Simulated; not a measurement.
# Lattice dynamics of (GaAs)3(MgS)1 [001] superlattice, started as zinc blende

How does (GaAs)3(MgS)1 [001] superlattice, started as zinc blende vibrate, and is this structure a minimum?

Program: an electronic-structure code. Level of theory: DFT LDA, scalar-relativistic, plane waves, PAW. Results are calculated unless marked as measured.

The structure was built from a prototype and need not be the compound's stable phase.

## (1) The structure

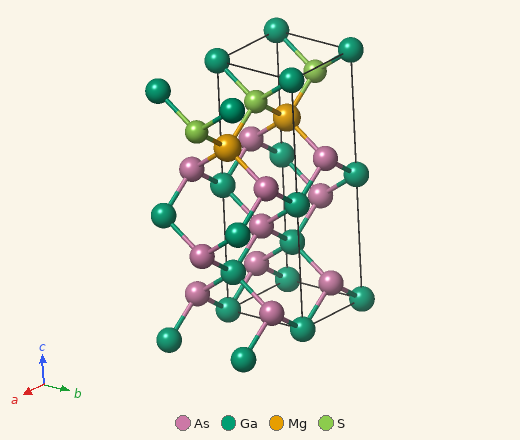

Start, viewed from a free direction; arsenic pink, gallium teal, magnesium orange, sulfur green. 2×1×1 cells are drawn. Some periodic images of atoms are drawn too.

As a file:

```cif
data_structure
_symmetry_space_group_name_H-M 'P 1'
_symmetry_Int_Tables_number 1
_cell_length_a 3.9899
_cell_length_b 3.9899
_cell_length_c 11.2850
_cell_angle_alpha 90.000
_cell_angle_beta 90.000
_cell_angle_gamma 90.000
_cell_volume 179.64
loop_
_atom_site_label
_atom_site_type_symbol
_atom_site_fract_x
_atom_site_fract_y
_atom_site_fract_z
_atom_site_occupancy
As1 As 0.50000 0.00000 0.12500 1
As2 As 0.00000 0.50000 0.37500 1
As3 As 0.50000 0.00000 0.62500 1
Ga4 Ga 0.00000 0.00000 0.00000 1
Ga5 Ga 0.50000 0.50000 0.25000 1
Ga6 Ga 0.00000 0.00000 0.50000 1
Mg7 Mg 0.50000 0.50000 0.75000 1
S8 S 0.00000 0.50000 0.87500 1
```

## (2) Rough relaxation

The start is far from rest, so a relaxation with loose tolerances brings it close first.

Input file input.yaml:

```yaml
crystal:
  lattice:
    - [2.82125, 2.82125, 0.0]
    - [-2.82125, 2.82125, 0.0]
    - [0.0, 0.0, 11.285]
  atoms:
    - { symbol: As, position: [0.5, 0.0, 0.125] }
    - { symbol: As, position: [1.0, 0.5, 0.375] }
    - { symbol: As, position: [0.5, 0.0, 0.625] }
    - { symbol: Ga, position: [0.0, 0.0, 0.0] }
    - { symbol: Ga, position: [0.5, 0.5, 0.25] }
    - { symbol: Ga, position: [0.0, 0.0, 0.5] }
    - { symbol: Mg, position: [0.5, 0.5, 0.75] }
    - { symbol: S, position: [1.0, 0.5, 0.875] }
kpoints:
  mp_grid: { grid: [6, 6, 2] }
hamiltonian:
  xc: lda
scf:
  occupations: { method: gaussian, width: 0.1 }
output:
  forces: true
  stress: true
  eigenvalues: true
relax:
  adjacent_minimum: "off"
  f_tol: 0.05
  max_steps: 80
  cell: { stress_tol: 0.5 }
```

Launch:

```bash
$ dft run input.yaml --threads 4 --pin off --max-ram 14336MiB --backend cpu --events-out ev --progress --plain --runs-dir out
```

Numbers of over 12 decimals in the logs are rounded to 6 here.

The log of the run:

```text
The last accepted step is kept in <dir> (removed where the run ends without a failure and the disk answers)
Engine: dft, aarch64-unknown-linux-gnu
Pseudopotentials: kind: paw
Pseudopotential: As, paw, valence charge 15, recommended cutoff 420 eV (normal), As.paw
Pseudopotential: Ga, paw, valence charge 13, recommended cutoff 420 eV (normal), Ga.paw
[...]
- [-2.828949, 2.828949, 0]
    - [0, 0, 11.221057]
  atoms:
    - { symbol: As, position: [0.5, 0, 0.122602] }
    - { symbol: As, position: [1.0, 0.500000, 0.370841] }
    - { symbol: As, position: [0.5, 0, 0.618246] }
    - { symbol: Ga, position: [0, 0, 0.002399] }
    - { symbol: Ga, position: [0.5, 0.500000, 0.249117] }
    - { symbol: Ga, position: [0, 0, 0.498372] }
    - { symbol: Mg, position: [0.5, 0.500000, 0.752026] }
    - { symbol: S, position: [1.0, 0.500000, 0.886397] }
[key lines of the parts left out:]
SCF converged after 5 iterations
Free energy (F): -28216.824647 eV
Fermi energy:    7.673619 eV
P = ⅓ Tr σ = 0.0401 GPa (0.401 kbar)
```

It took 32 s on 4 threads of Arm Neoverse V2, shared host; peak memory 0.66 GiB; 2.1 min of CPU time.

Step by step:

```
step  energy less that of the first step (eV)  largest force component (eV/Å)  pressure (GPa)  volume (Å³)
   1                                   0.0000                          0.9287           -0.70       179.64
   2                                  -0.1090                          0.1737           -0.07       178.10
   3                                  -0.1145                          0.0246            0.04       177.93
  4*                                  -0.1143                          0.0246            0.04       177.93
```

Relaxation steps marked * repeat the geometry before them on a plane-wave basis chosen anew for their cell, so energy and pressure can jump there.

Forces are held to the 4 operations that the run works with; a distortion that breaks them can't arise in this run.

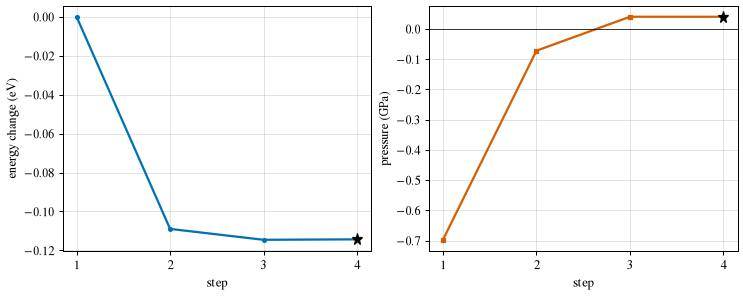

Energy and pressure along the relaxation. Stars mark steps on a basis chosen anew.

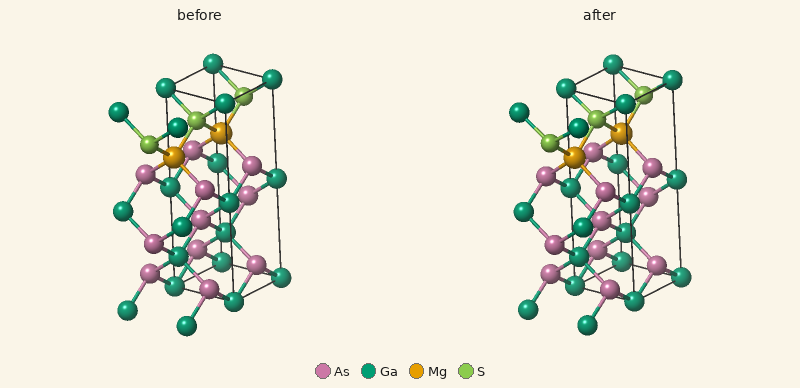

Before and after, at one scale.

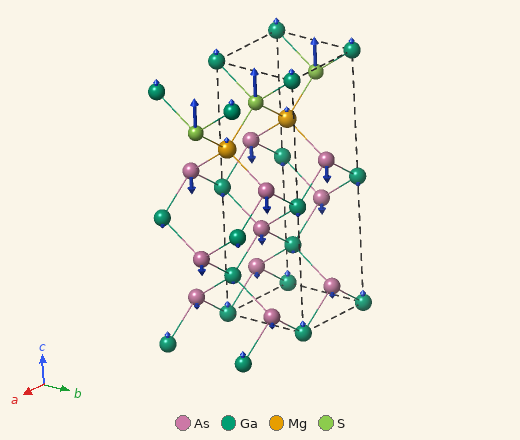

Displacements in the relaxation, exaggerated, measured against the changing cell; the longest in the cell stands for 0.13 Å. 2×1×1 cells are drawn. Some periodic images of atoms are drawn too.

```
conventional cell, symmetrised  before   after  change
                         a (Å)   3.990   3.963  -0.7 %
                         b (Å)   3.990   4.001  +0.3 %
                         c (Å)  11.285  11.221  -0.6 %
              volume (Å³/atom)   22.46   22.24  -1.0 %
```

The atoms that moved most (Å, as changes of fractional coordinates times the final cell):

```
atom     dx     dy      dz  length
  S8  0.000  0.000   0.128   0.128
 As3  0.000  0.000  -0.076   0.076
 As2  0.000  0.000  -0.047   0.047
 Ga4  0.000  0.000   0.027   0.027
 As1  0.000  0.000  -0.027   0.027
 Mg7  0.000  0.000   0.023   0.023
 Ga6  0.000  0.000  -0.018   0.018
 Ga5  0.000  0.000  -0.010   0.010
```

Numbers from this step:

| Quantity | Value |
| --- | --- |
| pressure | 0.04011 GPa |
| volume per atom | 22.24 Å³ |
| gap on the k-mesh | 0 eV |

In this step the volume went from 22.46 to 22.24 Å³/atom.

## (3) Relaxation

Harmonic phonons are second derivatives at a point where the forces vanish, and they are wanted at zero stress, so atoms and cell are relaxed first.

Input file input.yaml:

```yaml
crystal:
  lattice:
    - [2.8026047781, 2.8026047781, 0.0]
    - [-2.8289494402, 2.8289494402, 0.0]
    - [0.0, 0.0, 11.2210566943]
  atoms:
    - { symbol: As, position: [0.5, 0.0, 0.1226020449] }
    - { symbol: As, position: [1.0, 0.5, 0.3708409228] }
    - { symbol: As, position: [0.5, 0.0, 0.6182461214] }
    - { symbol: Ga, position: [0.0, 0.0, 0.0023990038] }
    - { symbol: Ga, position: [0.5, 0.5, 0.2491169269] }
    - { symbol: Ga, position: [0.0, 0.0, 0.4983718772] }
    - { symbol: Mg, position: [0.5, 0.5, 0.7520258412] }
    - { symbol: S, position: [1.0, 0.5, 0.8863972617] }
kpoints:
  mp_grid: { grid: [10, 10, 4] }
hamiltonian:
  xc: lda
scf:
  occupations: { method: gaussian, width: 0.1 }
output:
  forces: true
  stress: true
  eigenvalues: true
  write_density: true
  write_potential: true
  elf: true
  volumetric_format: npy
relax:
  adjacent_minimum: "off"
  f_tol: 0.005
  max_steps: 80
  cell: { stress_tol: 0.05 }
```

The log of the run:

```text
[...]
Crystal: 8 atoms, lattice volume = 177.931 Å³
Basis set: ecut = 420 eV, 3469 PW (Γ)
Bands: 60, of which v1, the nominal top of the filled ones, is band 50 counted from 1 (49 counted from 0)
Symmetry: 4 space group operations
[...]
k-points: 108 of 400 (time reversal used)
[...]
SCF iter   1: F=—  HF=-28216.860362 eV  |F-HF|=—  |Δ(HF+E_count)|=         —  Δρ=5.76e-3  dr2=6.78e-2  ethr=1.77e-3  ⟨swp⟩=6.2  Hψ=22224  notcnv=0  defer=16
[...]
SCF iter   8: F=-28216.842012 eV  HF=-28216.842012 eV  |F-HF|=2.40e-8  |Δ(HF+E_count)|=   6.74e-8  Δρ=3.86e-6  dr2=3.02e-8  ethr=1.00e-10  ⟨swp⟩=14.1  Hψ=51414  notcnv=0
SCF 1 converged in 8 iterations: F = -28216.842012 eV  dr2 = 3.02e-8
[...]
relax step   1: F+E_penalty+E_count = -28216.84201210 eV  Δ(F+E_penalty+E_count) = +0.000e0 eV  max|allowed force component| = 8.380e-2 eV/Å  Δτ_max = 0.0000 Å  P = -0.014 GPa  Ω = 177.931 Å³  (8 SCF iters, dr2 threshold 1.00e-7 eV, accepted)
Crystal: 8 atoms, lattice volume = 177.898 Å³
Basis set: ecut = 420 eV, 3461 PW (Γ)
[...]
SCF iter   5: F=-28216.842779 eV  HF=-28216.842779 eV  |F-HF|=1.94e-7  |Δ(HF+E_count)|=   3.71e-7  Δρ=5.58e-6  dr2=2.03e-7  ethr=4.39e-10  ⟨swp⟩=7.9  Hψ=46745  notcnv=0
SCF 2 converged in 5 iterations: F = -28216.842779 eV  dr2 = 2.03e-7
relax step   2: F+E_penalty+E_count = -28216.84277889 eV  Δ(F+E_penalty+E_count) = -7.668e-4 eV  max|allowed force component| = 2.524e-2 eV/Å  Δτ_max = 0.0093 Å  P = +0.008 GPa  Ω = 177.898 Å³  energy of the carried Pulay correction = +5.158e-6 eV  (5 SCF iters, dr2 threshold 4.39e-7 eV, accepted)
Crystal: 8 atoms, lattice volume = 177.968 Å³
[...]
SCF iter   6: F=-28216.842845 eV  HF=-28216.842845 eV  |F-HF|=2.19e-9  |Δ(HF+E_count)|=   2.47e-8  Δρ=1.34e-6  dr2=3.63e-9  ethr=3.98e-11  ⟨swp⟩=8.0  Hψ=40307  notcnv=0
SCF 3 converged in 6 iterations: F = -28216.842845 eV  dr2 = 3.63e-9
relax step   3: F+E_penalty+E_count = -28216.84284484 eV  Δ(F+E_penalty+E_count) = -6.595e-5 eV  max|allowed force component| = 5.376e-3 eV/Å  Δτ_max = 0.0040 Å  P = -0.007 GPa  Ω = 177.968 Å³  energy of the carried Pulay correction = -5.871e-6 eV  (6 SCF iters, dr2 threshold 3.98e-8 eV, accepted)
[...]
relax step   4: F+E_penalty+E_count = -28216.84285666 eV  Δ(F+E_penalty+E_count) = -1.182e-5 eV  max|allowed force component| = 6.883e-4 eV/Å  Δτ_max = 0.0010 Å  P = -0.001 GPa  Ω = 177.944 Å³  energy of the carried Pulay correction = -2.133e-6 eV  (6 SCF iters, dr2 threshold 1.81e-9 eV, accepted)
[...]
SCF iter   1: F=—  HF=-28216.842860 eV  |F-HF|=—  |Δ(HF+E_count)|=         —  Δρ=4.52e-5  dr2=7.66e-8  ethr=1.64e-7  ⟨swp⟩=3.0  Hψ=39676  notcnv=0
eigensolver tolerance schedule: the retry pair's looser diagonalisation over-reported the residual by 2137.59 of it (diagonalisation noise at 0.13 of the residual, at the tolerance the schedule requests for it); recorded, not acted on — ethr = c·dr2/N_el stays at c = 1.0e-1
SCF iter   2: F=—  HF=-28216.842863 eV  |F-HF|=—  |Δ(HF+E_count)|=   2.70e-6  Δρ=1.13e-6  dr2=3.40e-9  ethr=7.66e-11  ⟨swp⟩=2.9  Hψ=14137  notcnv=0
[...]
SCF iter   5: F=-28216.842863 eV  HF=-28216.842863 eV  |F-HF|=5.09e-11  |Δ(HF+E_count)|=  5.82e-11  Δρ=8.60e-8  dr2=3.89e-11  ethr=1.00e-12  ⟨swp⟩=7.6  Hψ=35335  notcnv=0
SCF 5 converged in 5 iterations: F = -28216.842863 eV  dr2 = 3.89e-11
relax step   5: F+E_penalty+E_count = -28216.84286265 eV  Δ(F+E_penalty+E_count) = -5.986e-6 eV  max|allowed force component| = 6.867e-4 eV/Å  Δτ_max = 0.0000 Å  P = -0.001 GPa  Ω = 177.944 Å³  stress off target by 2.57e-3 GPa  SCF on the basis re-selected at this cell (its energy is not comparable with the rows above)  (5 SCF iters)
basis re-selected at this cell: Δ(F+E_penalty+E_count) = -5.986e-6 eV, ΔP = +0.000 GPa vs the last step (what re-selecting the basis moved, of the pressure what is left beyond the Pulay correction that the steps carried, after the strain that the cell walked since its last selection, with what the two solves' SCF thresholds leave and, on support functions, any second-order correction that the steps lacked; it is no m [...]
SCF converged after 5 iterations
Free energy (F): -28216.842863 eV
[...]
Internal energy: -28216.838757 eV  (E = F + TS)
E sigma→0 (E₀):  -28216.840810 eV
Entropy (-TS):   -0.004105 eV (-0.513 meV/atom)
Fermi energy:    7.713302 eV
[...]
--- Forces (eV/Å), atoms counted from 1 ---
  atom   1  As     0.00000000     0.00000000     0.00050698
  atom   2  As     0.00000000    -0.00000000     0.00030212
  atom   3  As     0.00000000    -0.00000000    -0.00022387
  atom   4  Ga    -0.00000000     0.00000000    -0.00068703
  atom   5  Ga    -0.00000000     0.00000000    -0.00029162
  atom   6  Ga    -0.00000000    -0.00000000    -0.00025616
  atom   7  Mg    -0.00000000    -0.00000000     0.00012183
  atom   8  S      0.00000000     0.00000000     0.00052474
  max |Σ_I F_I| component: 3.01e-6 eV/Å
--- Stress (GPa, compression-positive) ---
       -0.000801       0.001768       0.000000
        0.001768      -0.000801       0.000000
        0.000000       0.000000      -0.000819
  P = ⅓ Tr σ = -0.0008 GPa (-0.008 kbar)
--- Band table (eV; the first three rows and the last of 108) ---
  k-point 0: bands = [... 46 lower, 6.0347, 6.7055, 7.0205, 7.4945, 7.6426, 8.5455, 8.7667, 9.5120, ... 6 higher]
  k-point 1: bands = [... 46 lower, 6.0968, 6.0974, 6.9563, 7.5739, 7.9798, 8.5914, 8.8136, 9.4722, ... 6 higher]
  k-point 2: bands = [... 46 lower, 6.0126, 6.1610, 6.8836, 7.5024, 8.2680, 8.5801, 9.0079, 9.5092, ... 6 higher]
  k-point 107: bands = [... 46 lower, 4.3340, 4.4427, 5.1174, 5.2102, 9.4065, 9.4579, 9.5058, 9.9014, ... 6 higher]
--- Relaxed structure (4 steps of the walk, 4 accepted, 1 SCFs on fresh bases) ---
[...]
cell:  # Å, volume = 177.9441 Å³
    - [2.798197, 2.798197, 0.0]
    - [-2.825881, 2.825881, 0]
    - [0, 0, 11.251787]
  atoms:
    - { symbol: As, position: [0.5, 0, 0.122947] }
    - { symbol: As, position: [1.0, 0.500000, 0.370988] }
    - { symbol: As, position: [0.5, 0, 0.618076] }
    - { symbol: Ga, position: [0, 0, 0.00285608] }
    - { symbol: Ga, position: [0.500000, 0.5, 0.249335] }
    - { symbol: Ga, position: [0, 0, 0.498359] }
    - { symbol: Mg, position: [0.500000, 0.5, 0.750900] }
    - { symbol: S, position: [1.0, 0.500000, 0.886540] }
```

Elapsed: 2.4 min, on 4 threads; peak memory 1.1 GiB; 9.7 min of CPU time.

Step by step:

```
step  energy less that of the first step (eV)  largest force component (eV/Å)  pressure (GPa)  volume (Å³)
   1                                   0.0000                          0.0838           -0.01       177.93
   2                                  -0.0008                          0.0252            0.01       177.90
   3                                  -0.0008                          0.0054           -0.01       177.97
   4                                  -0.0008                          0.0007            0.00       177.94
  5*                                  -0.0009                          0.0007            0.00       177.94
```

Relaxation steps marked * repeat the geometry before them on a plane-wave basis chosen anew for their cell, so energy and pressure can jump there.

Forces are held to the 4 operations that the run works with; a distortion that breaks them can't arise in this run.

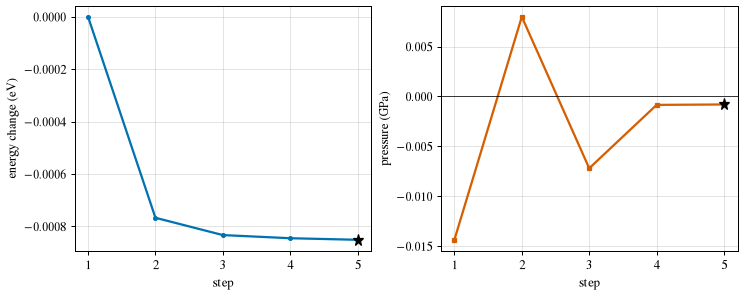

Energy and pressure along the relaxation. Stars mark steps on a basis chosen anew.

```
conventional cell, symmetrised  before   after  change
                         a (Å)   3.963   3.957  -0.2 %
                         b (Å)   4.001   3.996  -0.1 %
                         c (Å)  11.221  11.252  +0.3 %
              volume (Å³/atom)   22.24   22.24  +0.0 %
```

The atoms that moved most (Å, as changes of fractional coordinates times the final cell):

```
atom     dx     dy      dz  length
 Mg7  0.000  0.000  -0.013   0.013
 Ga4  0.000  0.000   0.005   0.005
```

Final coordinates:

```cif
data_structure
_symmetry_space_group_name_H-M 'P 1'
_symmetry_Int_Tables_number 1
_cell_length_a 3.9572
_cell_length_b 3.9964
_cell_length_c 11.2518
_cell_angle_alpha 90.000
_cell_angle_beta 90.000
_cell_angle_gamma 90.000
_cell_volume 177.94
loop_
_atom_site_label
_atom_site_type_symbol
_atom_site_fract_x
_atom_site_fract_y
_atom_site_fract_z
_atom_site_occupancy
As1 As 0.50000 0.00000 0.12295 1
As2 As 0.00000 0.50000 0.37099 1
As3 As 0.50000 0.00000 0.61808 1
Ga4 Ga 0.00000 0.00000 0.00286 1
Ga5 Ga 0.50000 0.50000 0.24933 1
Ga6 Ga 0.00000 0.00000 0.49836 1
Mg7 Mg 0.50000 0.50000 0.75090 1
S8 S 0.00000 0.50000 0.88654 1
```

This step gave:

```
pressure : -8.07e-4 GPa
```

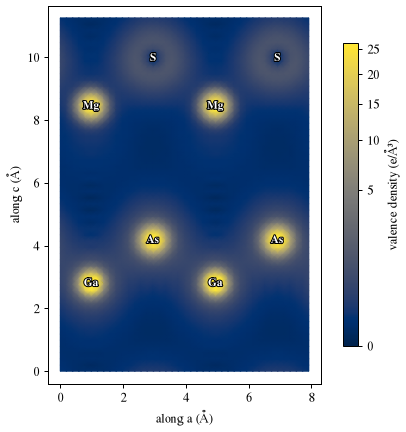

Valence density in the ac plane at fractional y = 0.500, with atoms of As and Ga and Mg and S within 0.2 Å of it. It is the smooth field of the valence electrons, not physical close to the nuclei. The map starts off the cell's origin, so that atoms lie inside it. The colour scale is stretched toward low values.

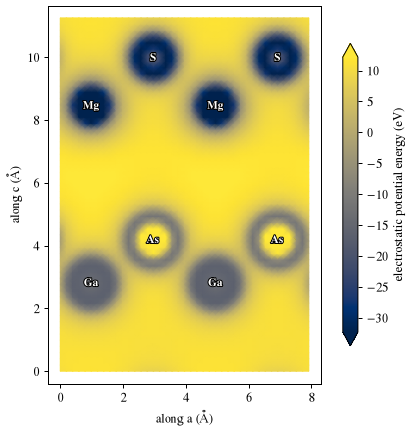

Electrostatic potential energy in the ac plane at fractional y = 0.500, with atoms of As and Ga and Mg and S within 0.2 Å of it. With pseudopotentials it is smooth inside the atoms' cores, unlike the true potential. The map starts off the cell's origin, so that atoms lie inside it.

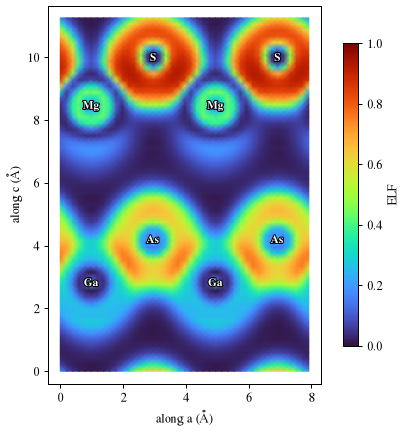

ELF in the ac plane at fractional y = 0.500, with atoms of As and Ga and Mg and S within 0.2 Å of it. It is the smooth field of the valence electrons, not physical close to the nuclei. The map starts off the cell's origin, so that atoms lie inside it.

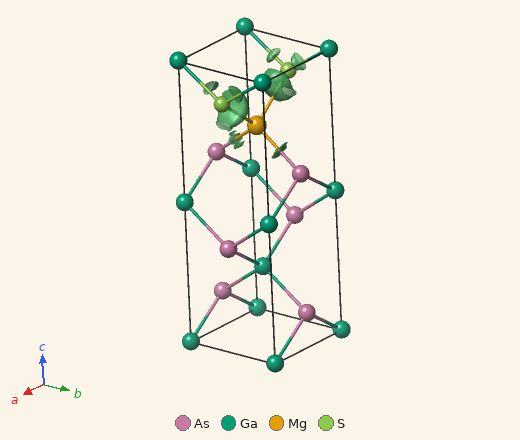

Surface of ELF = 0.85.

In this step the volume went from 22.24 to 22.24 Å³/atom.

[end of part 1 of 2]

[Logs are printed without paths, hosts, clocks, repeated set-up lines and the standing remarks that a program may print on its own settings, such as how far it seeks lower states.]

[Hosts, paths, dates, database ids (printed as entryN), source tags and the programs' standing remarks are cut or masked in the printed files.]
